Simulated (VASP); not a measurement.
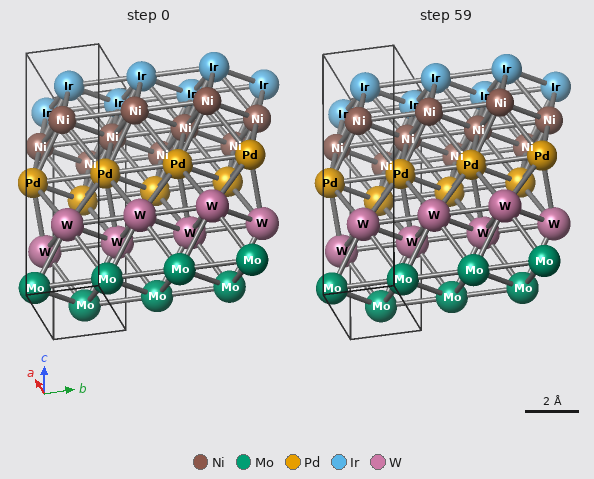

The structure of crystalline NiMoIrPdW (a generated structure, set up in Cm) before (left) and after (right) a relaxation, at one scale.

A ball-and-stick model of the conventional cell (2 times the calculation's cell), repeated 1 × 3 × 1 with one cell outlined, seen from a free direction. Lengths and directions refer to the drawn axes.

The run lets cell and atoms move.

The calculation used Kohn-Sham DFT of a periodic cell, PBEsol, VASP PAW PBE potentials, recommended (VASP).

Input
```
ALGO     = Normal         # electronic algorithm
EDIFF    = 1E-6           # SCF threshold, eV
EDIFFG   = -0.005         # ionic threshold
ENCUT    = 600            # plane-wave cutoff, eV
GGA      = PS             # functional
IBRION   = 2              # ionic algorithm
ISIF     = 3              # what is computed and relaxed
ISMEAR   = -1             # smearing method
ISPIN    = 2              # spin polarisation
KPAR     = 4            
LASPH    = True           # aspherical terms in the spheres
LCHARG   = False          # write CHGCAR
LMAXMIX  = 4              # l up to which the mixer works
LORBIT   = 11             # projections on sites
LREAL    = False          # projectors in reciprocal space
LWAVE    = False          # write WAVECAR
MAGMOM   = 1 1 0 0.6 0    # initial moments
NELM     = 150            # most SCF steps
NSW      = 60             # ionic steps
PREC     = Accurate       # precision mode
SIGMA    = 0.05           # smearing width, eV
```

Launched with:
```bash
cat potpaw_PBE.64/Ni/POTCAR potpaw_PBE.64/Mo_sv/POTCAR potpaw_PBE.64/Pd/POTCAR potpaw_PBE.64/Ir/POTCAR potpaw_PBE.64/W_sv/POTCAR > POTCAR
mpirun -np 4 vasp_std > vasp.out
```

> Describe what moved and what it gained.

The relaxation stopped without meeting its thresholds, so the last structure isn't shown to be converged. The energy falls by 14.9 meV per atom in 59 geometry steps. The largest force component goes from 0.043 to 0.0054 eV/Å. The pressure goes from −8.60 to −0.03 GPa. The largest moves relative to the cell, 0.038 Å, are those of Mo and W atoms. Largest moves by element: Mo 0.038 Å, W 0.038 Å, Ir 0.017 Å, Pd 0.016 Å, Ni 0.011 Å. The volume changes by −3.5 %, with a 4.689 → 4.666 Å (−0.5 %), b 2.863 → 2.795 Å (−2.4 %), c 11.144 → 11.056 Å (−0.8 %), β 101.2° → 100.8°. Among the contacts that change: Ni–Ni 2.863 → 2.795 Å, W–W 2.863 → 2.795 Å, Mo–Mo 2.863 → 2.795 Å, Ir–Ir 2.863 → 2.795 Å. The space group stays Cm (No. 8). At step 1 the optimiser overshot: the energy rose above the start, and later steps came back.

Run time: the PBEsol cell relaxation behind this (5 atoms in its input) lasted 91 min of wall time on 4 MPI ranks of AMD EPYC 7R13 (Zen 3). The host was shared with other jobs, which can slow a run.
